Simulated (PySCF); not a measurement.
**F6Si3: density, localisation and related maps**

```xyz
9

Si   -0.2953    0.9193   -0.9747
F    -0.0427    0.6817   -2.5522
F    -0.9442    2.3878   -0.8074
Si   -0.9298   -0.9330    0.3904
F    -1.2336   -2.4067   -0.1924
F    -1.9683   -0.6631    1.5977
Si    1.2672   -0.0125    0.5752
F     2.5544   -0.8224    0.0327
F     1.7250    0.7793    1.9051
```

Geometry: PBE0-D3(BJ)/def2-SVP.

Computed with B3LYP/def2-SVPD, SCF density, gas phase in PySCF 2.14.0.

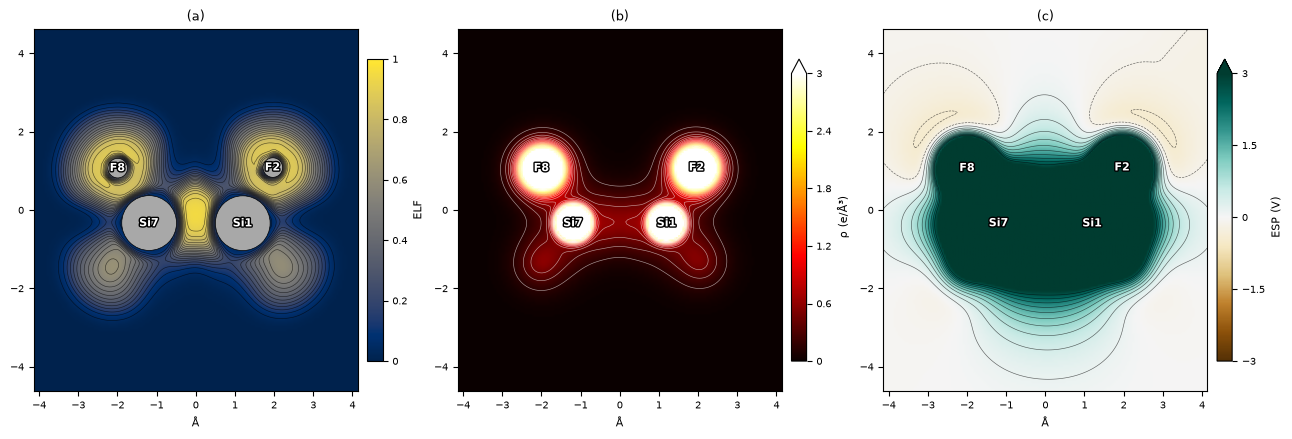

Figure 1. (a) electron localisation function; (b) total electron density; (c) electrostatic potential on the plane of atoms F2, Si1 and Si7. Grey discs cover the atomic cores in the ELF map.

Read the bonding off the picture.

The plane passes through Si and F nuclei. Si–F (1.62 Å): the density is about 1 e/Å³ at the midpoint; the ELF peaks at about 0.85 in the valence shell of F, 0.6 Å from its nucleus, and is about 0.50 at the midpoint. Si–Si (2.39 Å): ρ at the midpoint is about 0.59 e/Å³; the ELF peaks at about 0.95 between the atoms; a covalent bond. The ELF also peaks beside F8 and F2, away from the bonds: lone-pair regions. In this plane, outside the dense part of the molecule, the potential is most negative (−0.5 V) near F2.

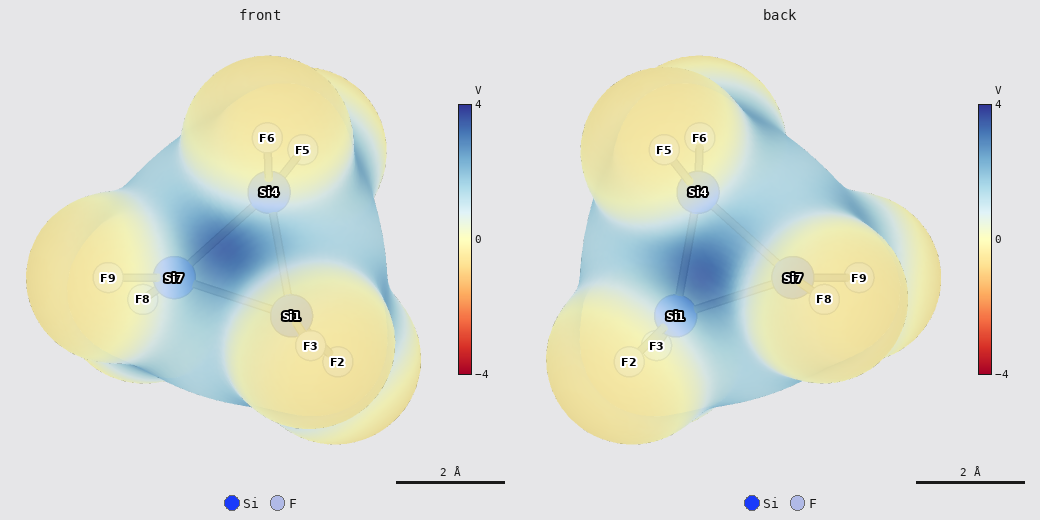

Figure 2. The molecular electrostatic potential painted on the density surface at 0.002 e/bohr³, seen from the front and from behind; the colour scale runs from red (negative) to blue (positive).

Where is the surface potential most negative and most positive?

The most negative region (about −0.4 V) lies over the F atoms, the most positive (about +3.3 V) over Si1, Si4 and Si7.

What dipole moment does the calculation give?

Its dipole moment is zero.

Timing: the TDDFT B3LYP/def2-SVPD run behind this (9 atoms in its input) took 1.9 min of wall time on one thread of Intel Xeon at 2.5 GHz, with a peak memory of 0.95 GiB. The host was shared, so the time is rough.
